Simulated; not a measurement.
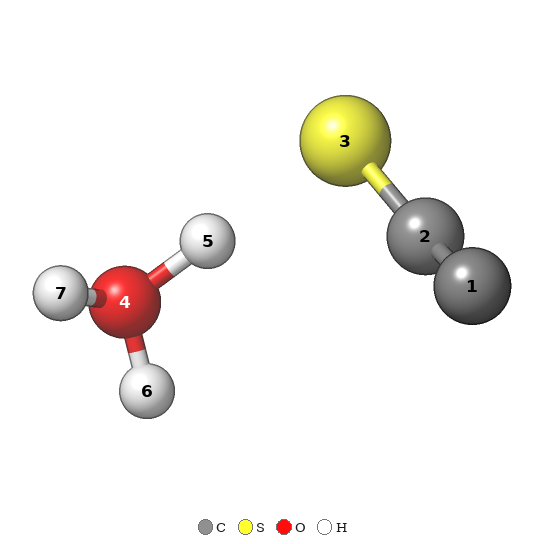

The species has charge +1 and is a spin singlet. Computed geometry: PBE-D4/def2-SVP optimisation. No frequency run is at hand to confirm it as a minimum.

Give the bond lengths.

| bond | length (Å) |
| --- | --- |
| C1–C2 | 1.334 |
| C2–S3 | 1.607 |
| O4–H5 | 1.117 |
| O4–H6 | 0.986 |
| O4–H7 | 0.987 |

Cost: the calculation behind this (7 atoms in its input) took 33 s on 2 threads of Intel Xeon Platinum 8175M. The host was shared, so the time is rough. The program was a development build.
